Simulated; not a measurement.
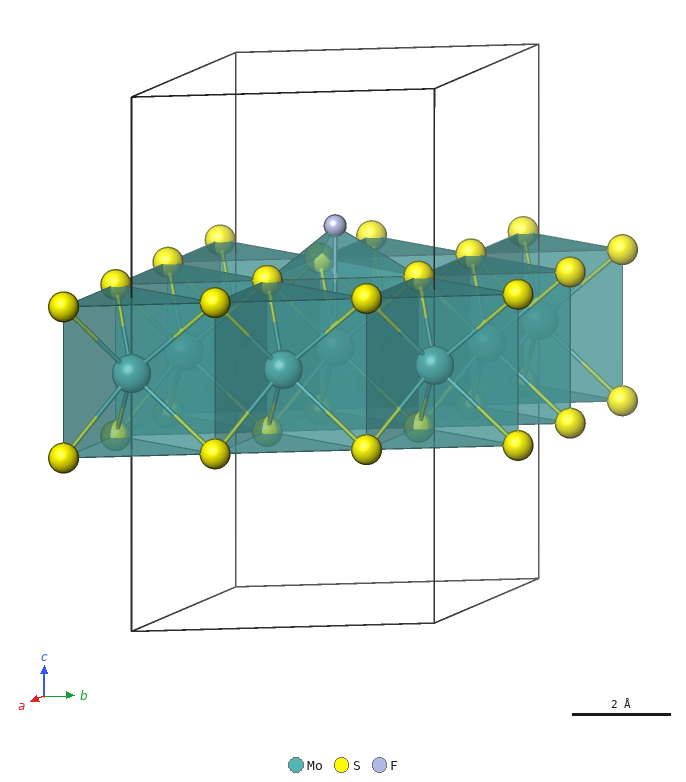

*The structure as given in the input (polyhedral view of the cell of the calculation, with the vacuum cut short, seen slightly off an axis; polyhedra are completed across the faces of the cell). An atom can appear more than once, as a periodic image.*

# Mo$_{4}$S$_{8}$F: geometry relaxation (part 1 of 3)

- system: Mo$_{4}$S$_{8}$F (slab, 13 atoms in the cell)
- method: DFT PBE+D3(BJ), scalar-relativistic, plane waves, PAW, PAW set soft_1, spin-polarised

The input holds or restrains some coordinates. Forces given for the steps count only the free coordinates. Figures and captions count atoms from 1; the log counts them from 0 in places.

## Input file
```yaml
crystal:
  lattice:
    - [6.3080736041, -1.0e-10, 0.0]
    - [-3.154036802, 5.4629519901, 0.0]
    - [0.0, 0.0, 18.6349134848]
  atoms:
    - { symbol: Mo, position: [0.0, 0.0, 0.2987648291] }
    - { symbol: Mo, position: [0.0, 0.5, 0.2987648291] }
    - { symbol: Mo, position: [0.5, 0.0, 0.2987648291] }
    - { symbol: Mo, position: [0.5, 0.5, 0.2987648291] }
    - { symbol: S, position: [0.1666666667, 0.3333333333, 0.3828788092] }
    - { symbol: S, position: [0.1666666667, 0.8333333333, 0.3828788092] }
    - { symbol: S, position: [0.6666666667, 0.3333333333, 0.3828788092] }
    - { symbol: S, position: [0.6666666667, 0.8333333333, 0.3828788092] }
    - { symbol: S, position: [0.1666666667, 0.3333333333, 0.214650849] }
    - { symbol: S, position: [0.1666666667, 0.8333333333, 0.214650849] }
    - { symbol: S, position: [0.6666666667, 0.3333333333, 0.214650849] }
    - { symbol: S, position: [0.6666666667, 0.8333333333, 0.214650849] }
    - { symbol: F, position: [0.5, 0.5, 0.4338027553], spin: 1.0 }
basis:
  ecutwfc: 420
kpoints:
  mp_grid: { grid: [6, 6, 1] }
hamiltonian:
  xc: pbe
  pseudopotentials: { kind: paw, paw: { folder: soft_1 } }
  dispersion: d3bj
scf:
  occupations: { method: gaussian, width: 0.05 }
output:
  forces: true
  eigenvalues: true
  populations: true
magnetization:
  spin_polarized: true
relax:
  adjacent_minimum: "off"
  f_tol: 0.025
  max_steps: 16
  constraints:
    - { sites: [0, 1, 2, 3, 4, 5, 6, 7, 8, 9, 10, 11] }
    - { sites: [12], fix: xy }
efield:
  axis: 3
  dipole_correction: true
  ramp_width: 0.04
```

Command:
```bash
dft run input.yaml --threads 4 --pin off --max-ram 12288MiB --backend cpu --events-out ev --progress --plain --runs-dir out
```

## Log
```
Engine: dft, aarch64-unknown-linux-gnu
Pseudopotentials: kind: paw
Pseudopotential: Mo, paw, valence charge 14, recommended cutoff 420 eV (normal), [file]
Pseudopotential: S, paw, valence charge 6, recommended cutoff 420 eV (normal), [file]
Pseudopotential: F, paw, valence charge 7, recommended cutoff 420 eV (normal), [file]
Functional definition: PBE
  parameter kappa = 0.804
  parameter beta = 0.06672455060314922
  exchange = pbe_x(kappa = kappa, mu = beta*pi^2/3)
  correlation = pbe_c(beta = beta)
Crystal: 13 atoms, lattice volume = 642.172 Å³
Basis set: ecut = 420 eV, 12543 PW (Γ), exchange–correlation on 90×90×250 points (8 copies of the dense FFT grid, shifted against one another)
Bands: 69, of which v1, the nominal top of the filled ones, is band 56 counted from 1 (55 counted from 0)
Symmetry: 6 space group operations
k-points: 7 of 36 (time reversal used)
Non-local potential: Mo, projectors of the file, l = 0: 3, l = 1: 2, l = 2: 2, l = 3: 1
Non-local potential: S, projectors of the file, l = 0: 2, l = 1: 2, l = 2: 1
Non-local potential: F, projectors of the file, l = 0: 2, l = 1: 2, l = 2: 1
PAW form: soft (Blöchl's): semilocal exchange-correlation on the pseudo side does not see the compensation charge
PAW one-centre angular grid: Mo, 590 points (default); XC on 64 Gauss nodes
PAW one-centre angular grid: S, 110 points (default); XC on 64 Gauss nodes
PAW one-centre angular grid: F, 110 points (default); XC on 64 Gauss nodes
Initial density: superposition of atomic densities (neutral atoms: chi_scale 0, normalization atom)
Starting moments: Σ|m| = 1 μB on 1 of 13 sites
Initial wavefunctions: pseudopotential atomic-orbital guess
Functional: x = pbe(κ = 0.804, μ = 0.2195149727645171), c = pbe(β = 0.06672455060314922)
SCF iter   1: F=—  HF=-27863.209916 eV  |F-HF|=—  |Δ(HF+E_count)|=         —  Δρ=3.09e-2 (↑2.52e-2 ↓3.09e-2)  dr2=2.69e1  dr2_m=5.00e-1  M=0.912 μB ∫|m|=0.942 μB  β_m=1.00  ethr=3.10e-3  p=-0.000 e·Å  D=-2.24e-7 V/Å  ΔV_dip=0.00 eV  dr2_dipole=1.36e-2  V_vac-E_F(+/−)=5.96/5.96 eV  ⟨swp⟩=8.9  Hψ=5264  notcnv=0
Mixer restart at iter 1: flushing history
efield: sawtooth ramp at fractional position 0.8042 (placed from the atoms, in the widest stretch of the axis that holds none; the zero of the levels goes with the place), width 0.0400; the density the first Hamiltonian is built on has a dipole p = -0.000 e·Å; the dipole correction subtracts the counter field D = -2.24e-7 V/Å, which shifts the + side's vacuum level by +0.00 eV against the − side's; the planar-averaged density in the ramp window peaks in size at 1.5e-6 e/Å³
preconditioner: auto → LDOS  [metal: Δε(μ)=0.025 eV  Ē_g=8.517 eV  σ=0.050 eV  W_gap=0.27  n_scr=84 (ndim 8)  ℏωp=12.9 eV  f_vac=0.627  D(μ)=4.22/eV (n_scr^D=6)]
spin=Collinear: LDOS preconditioning applied to the charge; magnetization (m = ρ↑ − ρ↓) channel mixes plain (no charge-response kernel on spin).
SCF iter   2: F=—  HF=-27859.160648 eV  |F-HF|=—  |Δ(HF+E_count)|=    4.05e0  Δρ=1.35e-2 (↑1.28e-2 ↓1.35e-2)  dr2=5.43e0  dr2_m=6.29e-3  M=0.932 μB ∫|m|=0.980 μB  β_m=0.39  ethr=3.10e-3  p=0.035 e·Å  D=9.76e-3 V/Å  ΔV_dip=-0.18 eV  dr2_dipole=1.16e-1  V_vac-E_F(+/−)=5.88/6.06 eV  ⟨swp⟩=3.0  Hψ=2003  notcnv=0  defer=84
density mixer auto → msr1: a metal under ldos (density of states about μ 0.69 of a free-electron gas's, 84 screened modes)
SCF iter   3: F=—  HF=-27858.774634 eV  |F-HF|=—  |Δ(HF+E_count)|=   3.86e-1  Δρ=5.71e-3 (↑5.71e-3 ↓5.33e-3)  dr2=5.19e-1  dr2_m=2.51e-2  M=0.915 μB ∫|m|=0.973 μB  β_m=0.55  ethr=3.10e-3  p=-0.001 e·Å  D=-3.70e-4 V/Å  ΔV_dip=0.01 eV  dr2_dipole=3.99e-2  V_vac-E_F(+/−)=5.80/5.79 eV  ⟨swp⟩=2.1  Hψ=1513  notcnv=0  defer=84
SCF iter   4: F=—  HF=-27858.904545 eV  |F-HF|=—  |Δ(HF+E_count)|=   1.30e-1  Δρ=1.49e-3 (↑1.49e-3 ↓1.43e-3)  dr2=4.96e-2  dr2_m=1.11e-3  M=0.899 μB ∫|m|=0.949 μB  β_m=0.57  ethr=4.68e-4  p=-0.038 e·Å  D=-1.07e-2 V/Å  ΔV_dip=0.20 eV  dr2_dipole=5.77e-3  V_vac-E_F(+/−)=5.96/5.76 eV  ⟨swp⟩=3.1  Hψ=1739  notcnv=0  defer=94
SCF iter   5: F=—  HF=-27858.909999 eV  |F-HF|=—  |Δ(HF+E_count)|=         —  Δρ=5.49e-4 (↑5.49e-4 ↓4.16e-4)  dr2=6.07e-3  dr2_m=4.90e-4  M=0.881 μB ∫|m|=0.924 μB  β_m=0.57  ethr=4.47e-5  p=-0.069 e·Å  D=-1.95e-2 V/Å  ΔV_dip=0.36 eV  dr2_dipole=3.53e-4  V_vac-E_F(+/−)=6.00/5.64 eV  ⟨swp⟩=2.1  Hψ=1532  notcnv=0  defer=94
SCF iter   6: F=—  HF=-27858.910828 eV  |F-HF|=—  |Δ(HF+E_count)|=   8.29e-4  Δρ=2.28e-4 (↑1.99e-4 ↓2.28e-4)  dr2=1.07e-3  dr2_m=1.11e-4  M=0.880 μB ∫|m|=0.921 μB  β_m=0.60  ethr=5.47e-6  p=-0.063 e·Å  D=-1.78e-2 V/Å  ΔV_dip=0.33 eV  dr2_dipole=1.77e-4  V_vac-E_F(+/−)=6.00/5.67 eV  ⟨swp⟩=2.2  Hψ=1550  notcnv=0  defer=94
SCF iter   7: F=—  HF=-27858.911065 eV  |F-HF|=—  |Δ(HF+E_count)|=   2.37e-4  Δρ=1.33e-4 (↑1.07e-4 ↓1.33e-4)  dr2=3.83e-4  dr2_m=3.90e-5  M=0.880 μB ∫|m|=0.920 μB  β_m=0.61  ethr=9.61e-7  p=-0.067 e·Å  D=-1.89e-2 V/Å  ΔV_dip=0.35 eV  dr2_dipole=5.53e-5  V_vac-E_F(+/−)=6.01/5.66 eV  ⟨swp⟩=2.1  Hψ=1426  notcnv=0  defer=94
SCF iter   8: F=—  HF=-27858.911124 eV  |F-HF|=—  |Δ(HF+E_count)|=   5.89e-5  Δρ=5.39e-5 (↑5.39e-5 ↓5.32e-5)  dr2=5.47e-5  dr2_m=1.05e-5  M=0.879 μB ∫|m|=0.918 μB  β_m=0.64  ethr=3.45e-7  p=-0.066 e·Å  D=-1.86e-2 V/Å  ΔV_dip=0.35 eV  dr2_dipole=2.68e-7  V_vac-E_F(+/−)=6.01/5.66 eV  ⟨swp⟩=2.0  Hψ=1313  notcnv=0  defer=94
SCF iter   9: F=—  HF=-27858.911136 eV  |F-HF|=—  |Δ(HF+E_count)|=   1.20e-5  Δρ=1.96e-5 (↑1.96e-5 ↓1.82e-5)  dr2=2.48e-6  dr2_m=1.71e-6  M=0.879 μB ∫|m|=0.917 μB  β_m=0.66  ethr=4.93e-8  p=-0.066 e·Å  D=-1.85e-2 V/Å  ΔV_dip=0.34 eV  dr2_dipole=6.43e-8  V_vac-E_F(+/−)=6.01/5.67 eV  ⟨swp⟩=2.0  Hψ=1492  notcnv=0  defer=94
SCF iter  10: F=—  HF=-27858.911137 eV  |F-HF|=—  |Δ(HF+E_count)|=   1.80e-6  Δρ=6.99e-6 (↑6.66e-6 ↓6.99e-6)  dr2=1.43e-7  dr2_m=2.52e-7  M=0.878 μB ∫|m|=0.917 μB  β_m=0.78  ethr=2.23e-9  p=-0.066 e·Å  D=-1.85e-2 V/Å  ΔV_dip=0.34 eV  dr2_dipole=1.93e-8  V_vac-E_F(+/−)=6.01/5.67 eV  ⟨swp⟩=3.4  Hψ=2207  notcnv=0  defer=94
SCF iter  11: F=-27858.911138 eV  HF=-27858.911138 eV  |F-HF|=7.99e-8  |Δ(HF+E_count)|=   4.96e-7  Δρ=3.07e-6 (↑2.24e-6 ↓3.07e-6)  dr2=1.47e-7  dr2_m=2.82e-8  M=0.878 μB ∫|m|=0.916 μB  ethr=1.29e-10  p=-0.066 e·Å  D=-1.85e-2 V/Å  ΔV_dip=0.34 eV  dr2_dipole=1.29e-9  V_vac-E_F(+/−)=6.01/5.67 eV  ⟨swp⟩=11.4  Hψ=4687  notcnv=0
SCF 1 converged in 11 iterations: F = -27858.911138 eV  dr2 = 1.47e-7
  greatest PAW one-centre occupation: 0.999 electrons in one spin orbital (limit 2), on the Mo atom at site 2 (counted from 0), in its partial waves of l = 0
relax step   1: F+E_penalty+E_count = -27858.91113776 eV  Δ(F+E_penalty+E_count) = +0.000e0 eV  max|allowed force component| = 4.934e0 eV/Å  Δτ_max = 0.0000 Å  (11 SCF iters, dr2 threshold 1.56e-5 eV, accepted)
Initial density: handed on by an earlier stage of this run
Starting moments: Σ|m| = 1 μB on 1 of 13 sites; this step starts from the density that it was given
Initial wavefunctions: those handed on with the density
iter 1 solved again at ethr=3.24e-4 eV; its pass at ethr=3.10e-3 eV (dr2=3.60e-1 eV) is discarded
SCF iter   1: F=—  HF=-27859.711555 eV  |F-HF|=—  |Δ(HF+E_count)|=         —  Δρ=6.55e-3 (↑4.37e-3 ↓6.55e-3)  dr2=3.72e-1  dr2_m=1.21e-1  M=0.867 μB ∫|m|=0.925 μB  β_m=1.00  ethr=3.24e-4  p=-0.066 e·Å  D=-1.85e-2 V/Å  ΔV_dip=0.34 eV  dr2_dipole=4.61e-2  V_vac-E_F(+/−)=6.17/5.83 eV  ⟨swp⟩=1.8  Hψ=3338  notcnv=0  defer=79
efield: sawtooth ramp at fractional position 0.8042 (handed on by an earlier solve), width 0.0400; the density the first Hamiltonian is built on has a dipole p = -0.066 e·Å; the dipole correction subtracts the counter field D = -1.85e-2 V/Å, which shifts the + side's vacuum level by +0.34 eV against the − side's; the planar-averaged density in the ramp window peaks in size at 1.1e-6 e/Å³
preconditioner: auto → Resta (q_TF=auto, 2.036 Å⁻¹)  ε∞=3.8  [insulator: Δε(μ)=0.071 eV  Ē_g=7.702 eV  σ=0.050 eV  W_gap=0.66  n_scr=84 (ndim 8)  ℏωp=12.9 eV  f_vac=0.636  D(μ)=3.16/eV (n_scr^D=4)  ε∞_Penn≈3.8  vacuum switching on, ρ_ref=4.3e-3 e/Å³]
spin=Collinear: Resta preconditioning applied to the charge; magnetization (m = ρ↑ − ρ↓) channel mixes plain (no charge-response kernel on spin).
SCF iter   2: F=—  HF=-27859.738790 eV  |F-HF|=—  |Δ(HF+E_count)|=   2.72e-2  Δρ=2.06e-3 (↑1.79e-3 ↓2.06e-3)  dr2=6.88e-2  dr2_m=1.25e-3  M=0.888 μB ∫|m|=0.933 μB  β_m=1.00  ethr=3.24e-4  p=-0.118 e·Å  D=-3.32e-2 V/Å  ΔV_dip=0.62 eV  dr2_dipole=5.59e-4  V_vac-E_F(+/−)=6.35/5.73 eV  ⟨swp⟩=2.1  Hψ=1569  notcnv=0  defer=83  κ⁻¹=1.0e0(r=1)
density mixer auto → broyden: gapped, with many states about μ (density of states about μ 0.80 of a free-electron gas's, 84 screened modes)
SCF iter   3: F=—  HF=-27859.731363 eV  |F-HF|=—  |Δ(HF+E_count)|=   7.43e-3  Δρ=1.37e-3 (↑1.28e-3 ↓1.37e-3)  dr2=2.51e-2  dr2_m=8.32e-5  M=0.890 μB ∫|m|=0.934 μB  β_m=1.00  ethr=6.20e-5  p=-0.117 e·Å  D=-3.29e-2 V/Å  ΔV_dip=0.61 eV  dr2_dipole=8.72e-4  V_vac-E_F(+/−)=6.36/5.75 eV  ⟨swp⟩=1.6  Hψ=1120  notcnv=0  defer=82  κ⁻¹=4.1e-2(r=2)
SCF iter   4: F=—  HF=-27859.727253 eV  |F-HF|=—  |Δ(HF+E_count)|=   4.11e-3  Δρ=8.40e-4 (↑7.58e-4 ↓8.40e-4)  dr2=7.17e-3  dr2_m=8.41e-5  M=0.898 μB ∫|m|=0.942 μB  β_m=1.00  ethr=2.26e-5  p=-0.130 e·Å  D=-3.66e-2 V/Å  ΔV_dip=0.68 eV  dr2_dipole=1.14e-4  V_vac-E_F(+/−)=6.42/5.74 eV  ⟨swp⟩=2.0  Hψ=1211  notcnv=0  defer=83  κ⁻¹=8.3e-3(r=3)
SCF iter   5: F=—  HF=-27859.729059 eV  |F-HF|=—  |Δ(HF+E_count)|=   1.81e-3  Δρ=3.50e-4 (↑2.95e-4 ↓3.50e-4)  dr2=1.42e-3  dr2_m=1.42e-5  M=0.902 μB ∫|m|=0.948 μB  β_m=1.00  ethr=6.46e-6  p=-0.139 e·Å  D=-3.91e-2 V/Å  ΔV_dip=0.73 eV  dr2_dipole=9.98e-7  V_vac-E_F(+/−)=6.46/5.73 eV  ⟨swp⟩=2.0  Hψ=1520  notcnv=0  defer=83  κ⁻¹=3.4e-3(r=4)
SCF iter   6: F=—  HF=-27859.729992 eV  |F-HF|=—  |Δ(HF+E_count)|=   9.34e-4  Δρ=1.61e-4 (↑1.53e-4 ↓1.61e-4)  dr2=3.92e-4  dr2_m=2.59e-6  M=0.903 μB ∫|m|=0.950 μB  β_m=1.00  ethr=1.28e-6  p=-0.141 e·Å  D=-3.96e-2 V/Å  ΔV_dip=0.74 eV  dr2_dipole=5.67e-7  V_vac-E_F(+/−)=6.47/5.73 eV  ⟨swp⟩=2.0  Hψ=1520  notcnv=0  defer=83  κ⁻¹=5.9e-4(r=5)
SCF iter   7: F=—  HF=-27859.730257 eV  |F-HF|=—  |Δ(HF+E_count)|=   2.65e-4  Δρ=8.35e-5 (↑8.35e-5 ↓8.28e-5)  dr2=8.36e-5  dr2_m=2.82e-7  M=0.904 μB ∫|m|=0.950 μB  β_m=1.00  ethr=3.53e-7  p=-0.141 e·Å  D=-3.97e-2 V/Å  ΔV_dip=0.74 eV  dr2_dipole=2.78e-8  V_vac-E_F(+/−)=6.47/5.73 eV  ⟨swp⟩=2.4  Hψ=1527  notcnv=0  defer=83  κ⁻¹=5.0e-5(r=6)
SCF iter   8: F=-27859.730270 eV  HF=-27859.730275 eV  |F-HF|=5.02e-6  |Δ(HF+E_count)|=   1.74e-5  Δρ=2.56e-5 (↑2.56e-5 ↓2.54e-5)  dr2=1.40e-5  dr2_m=3.99e-8  M=0.903 μB ∫|m|=0.950 μB  ethr=7.53e-8  p=-0.141 e·Å  D=-3.98e-2 V/Å  ΔV_dip=0.74 eV  dr2_dipole=3.09e-9  V_vac-E_F(+/−)=6.47/5.73 eV  ⟨swp⟩=12.2  Hψ=4920  notcnv=0
SCF 2 converged in 8 iterations: F = -27859.730270 eV  dr2 = 1.40e-5
[... from here on the iterations of each SCF are left out, up to the last one ...]
relax step   2: F+E_penalty+E_count = -27859.73026985 eV  Δ(F+E_penalty+E_count) = -8.191e-1 eV  max|allowed force component| = 3.427e0 eV/Å  Δτ_max = 0.1950 Å  (8 SCF iters, dr2 threshold 1.00e-4 eV, accepted)
efield: sawtooth ramp at fractional position 0.8042 (handed on by an earlier solve), width 0.0400; the density the first Hamiltonian is built on has a dipole p = -0.141 e·Å; the dipole correction subtracts the counter field D = -3.98e-2 V/Å, which shifts the + side's vacuum level by +0.74 eV against the − side's; the planar-averaged density in the ramp window peaks in size at 2.0e-6 e/Å³
preconditioner: auto → LDOS  [metal: Δε(μ)=0.043 eV  Ē_g=7.838 eV  σ=0.050 eV  W_gap=0.45  n_scr=84 (ndim 8)  ℏωp=12.9 eV  f_vac=0.634  D(μ)=2.76/eV (n_scr^D=4)]
spin=Collinear: LDOS preconditioning applied to the charge; magnetization (m = ρ↑ − ρ↓) channel mixes plain (no charge-response kernel on spin).
preconditioner: auto → Resta (q_TF=auto, 2.036 Å⁻¹)  ε∞=3.7  [insulator: Δε(μ)=0.052 eV  Ē_g=7.826 eV  σ=0.050 eV  W_gap=0.54  n_scr=84 (ndim 8)  ℏωp=12.9 eV  f_vac=0.634  D(μ)=2.75/eV (n_scr^D=4)  ε∞_Penn≈3.7  vacuum switching on, ρ_ref=4.4e-3 e/Å³]
spin=Collinear: Resta preconditioning applied to the charge; magnetization (m = ρ↑ − ρ↓) channel mixes plain (no charge-response kernel on spin).
density mixer auto → broyden: gapped, with many states about μ (density of states about μ 0.82 of a free-electron gas's, 84 screened modes)
SCF 3 converged in 8 iterations: F = -27860.253507 eV  dr2 = 9.51e-6
```

Run time: the PBE+D3(BJ) relaxation behind this (13 atoms in its input) took 1.7 min (wall time) on 4 threads of Arm Neoverse V2, with a peak memory of 1.5 GiB. The host was shared, so the time is rough. The program was a development build.
